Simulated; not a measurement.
## Errors in the atomisation enthalpy at 298 K

10 molecules with oxygen; the atomisation enthalpy at 298 K in kJ/mol, computed less measured. Shapes, held fixed at every level: PBE0-D4/def2-TZVP. Flexible molecules stand in one conformer, not always the lowest. Thermal terms are harmonic and unscaled (PBE0-D4/def2-TZVP); the spin-orbit lowering of the free atoms is taken from their spectra. Programs: an electronic-structure code. Measured values: Active Thermochemical Tables, CRC Handbook of Chemistry and Physics.

Levels: A = HF/def2-TZVPP; B = PBE-D4/def2-TZVPP; C = MP2/def2-TZVPP; D = CCSD(T)/def2-SVP.

| molecule | from tabulated heats | A | B | C | D |
| --- | --- | --- | --- | --- | --- |
| HOI (hypoiodous acid) | 635 | -367 | +24 | -13 | -116 |
| HNO3 (peroxynitrous acid) | 1451 | -1048 | +203 | -1 | -188 |
| CH3NO (formamide) | 2286 | -807 | +98 | -23 | -153 |
| CH4N2O (urea) | 3029 | -1118 | +129 | -45 | -229 |
| C3H8O (1-propanol) | 4399 | -1199 | +73 | -60 | -202 |
| C3H8O (methoxyethane) | 4360 | -1188 | +79 | -60 | -193 |
| C3H8O2 (1,3-propanediol) | 4801 | -1427 | +96 | -54 | -254 |
| C4H8O (ethyl vinyl ether) | 5002 | -1383 | +122 | -55 | -221 |
| C4H9NO (isobutyramide) | 5834 | -1697 | +165 | -61 | -276 |
| C4H10O2 (1,1-dimethoxyethane) | 5936 | -1711 | +126 | -69 | -279 |

Sum up the errors.


```csv
level,kind,mean error,mean absolute error,worst case
HF/def2-TZVPP,Hartree–Fock,-1194.5,1194.5,C4H10O2
PBE-D4/def2-TZVPP,GGA,+111.5,111.5,HNO3
MP2/def2-TZVPP,perturbation theory,-44.1,44.1,C4H10O2
CCSD(T)/def2-SVP,coupled cluster or CI,-211.1,211.1,C4H10O2
```

On this set MP2/def2-TZVPP has the smallest mean absolute error and HF/def2-TZVPP the largest. HF/def2-TZVPP is too low in 10 of 10; PBE-D4/def2-TZVPP is too high in 10 of 10; MP2/def2-TZVPP is too low in 10 of 10; CCSD(T)/def2-SVP is too low in 10 of 10. The molecules' own spin-orbit binding is left out, so errors for heavy halides read too negative. The tabulated value of CH4N2O is in doubt (older tables, estimates, or at odds with other calculations) and kept here. Over the 9 molecules whose values aren't doubted the mean absolute errors are A 1203.0; B 109.6; C 44.0; D 209.1. For HF/def2-TZVPP and MP2/def2-TZVPP and CCSD(T)/def2-SVP the error grows with the size of the molecule. Hartree–Fock lacks correlation and underbinds. Correlated wave functions converge slowly with the basis. T1 is large for HNO3 (0.025), so single-reference values are less sure there. For atoms past krypton def2 sets carry core potentials with scalar relativity. Outer-core shells of I are correlated in most correlated rows, in sets that cover them unevenly. The set is small.

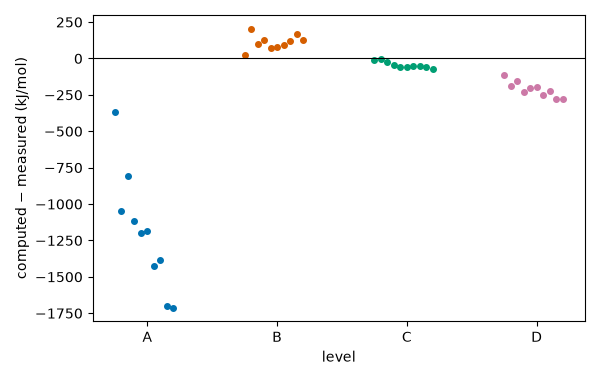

Errors of each level, one point a molecule.

Wall-clock times with 3 to 16 atoms in the input: PBE-D4/def2-TZVPP single point (10 runs), 0.35 to 6 s each on 2 to 4 threads, plus one NVIDIA H100 GPU for 2 of the runs; CCSD(T)/def2-SVP single point (10 runs), 0.25 to 9.5 s each on 2 to 4 threads, plus one NVIDIA H100 GPU for 2 of the runs; CCSD(T)/def2-TZVPP single point (10 runs), 1.8 s to 4.4 min each on 2 to 4 threads, plus one NVIDIA H100 GPU for 2 of the runs; PBE0-D4/def2-TZVP vibrational analysis (10 runs), 5 s to 5.2 min each on 2 to 4 threads, plus one NVIDIA H100 GPU for 2 of the runs. They ran on 2 to 4 threads of various AMD EPYC, Arm Neoverse and Intel Xeon processors (where recorded), plus one NVIDIA H100 GPU for 8 of the runs. The times give a sense of scale, and aren't a controlled comparison. Some hosts and some GPUs were shared with other jobs. The program was a development build.
